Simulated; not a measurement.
# LuSiN2: what a guessed cell relaxes into

The task: take a trial cell of LuSiN2 to zero force and stress.

Program: an electronic-structure code. Level of theory: DFT PBE, scalar-relativistic, plane waves, PAW. These are calculated values, not measurements.

### Step 1. The system as given

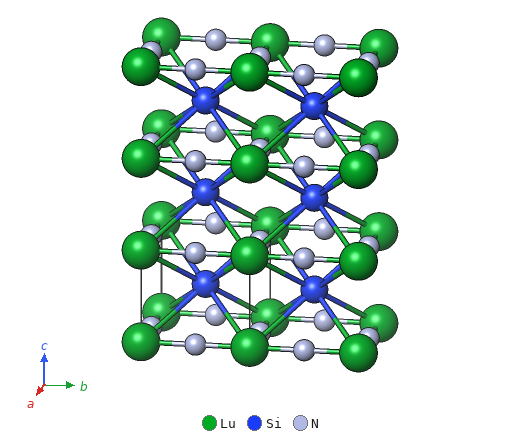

The starting structure, seen slightly off an axis (lutetium green, silicon blue, nitrogen light blue). 1×2×3 cells are drawn. Atoms on the faces are drawn again on the opposite ones.

Structure file:

```xyz
4
Lattice="4.0256 0.0000 0.0000 0.0000 4.0256 0.0000 0.0000 0.0000 3.4706" Properties=species:S:1:pos:R:3 pbc="T T T"
Lu    0.0000    0.0000    0.0000
Si    2.0128    2.0128    1.7353
N     2.0128    0.0000    0.0000
N     0.0000    2.0128    0.0000
```

Recipe of the guess: species swapped into a database cell of CaFeO2 (P4/mmm, No. 123), with Si on the Ca sites, Lu on the Fe sites and N on the O sites. The dimensions are guesses.

### Step 2. A first look at the guess

Input file input.yaml:

```yaml
crystal:
  lattice:
    - [4.02562334, 0.0, 0.0]
    - [0.0, 4.02562334, 0.0]
    - [0.0, 0.0, 3.47057267]
  atoms:
    - { symbol: Lu, position: [0.0, 0.0, 0.0] }
    - { symbol: Si, position: [0.5, 0.5, 0.5] }
    - { symbol: "N", position: [0.5, 0.0, 0.0] }
    - { symbol: "N", position: [0.0, 0.5, 0.0] }
basis:
  ecutwfc: 420
kpoints:
  mp_grid: { grid: [4, 4, 6] }
hamiltonian:
  xc: pbe
scf:
  occupations: { method: gaussian, width: 0.1 }
  lower_state_search: "off"
output:
  forces: true
  stress: true
  eigenvalues: true
```

Run with:

```console
$ dft run input.yaml --threads 1 --pin off --max-ram 2560MiB --backend cpu --events-out ev --progress --plain --runs-dir out
```

What it wrote (excerpt; [...] marks lines left out):

```text
[...]
SCF converged after 8 iterations
Free energy (F): -16132.798816 eV
[...]
E sigma→0 (E₀):  -16132.789246 eV
Entropy (-TS):   -0.019139 eV (-4.785 meV/atom)
Fermi energy:    11.511785 eV
[...]
--- Forces (eV/Å), atoms counted from 1 ---
  atom   1  Lu    -0.00000000     0.00000000     0.00000000
  atom   2  Si    -0.00000000     0.00000000     0.00000000
  atom   3  N      0.00000000     0.00000000     0.00000000
  atom   4  N      0.00000000    -0.00000000     0.00000000
[...]
--- Stress (GPa, compression-positive) ---
       24.864451       0.000000       0.000000
        0.000000      24.864451       0.000000
        0.000000       0.000000      -4.198065
  P = ⅓ Tr σ = 15.1769 GPa (151.769 kbar)
--- Band table (eV; the first three rows and the last of 24) ---
  k-point 0: bands = ["-43.3368", "-14.3529", "-14.3529", "-14.2041", "-3.5703", "-2.0879", "5.8519", "7.2440", "7.2440", "7.3854", "7.4576", "7.4576", "7.4740", "7.6891", "8.4131", "8.4131", "9.2307", "10.9362", "11.6596", "12.0938", "12.0938", "14.9318", "15.6573", "15.6573"]
[...]
```

Run time: 1.2 s. Hardware: 1 thread of Intel Xeon 6975P-C (Granite Rapids), shared host; peak memory 0.4 GiB.

The probe gives pressure 15.2 GPa, largest force 0.00 eV/Å, gap on this mesh none (metal). A cheap, loose relaxation comes first.

(Continued in part 2 of 3.)
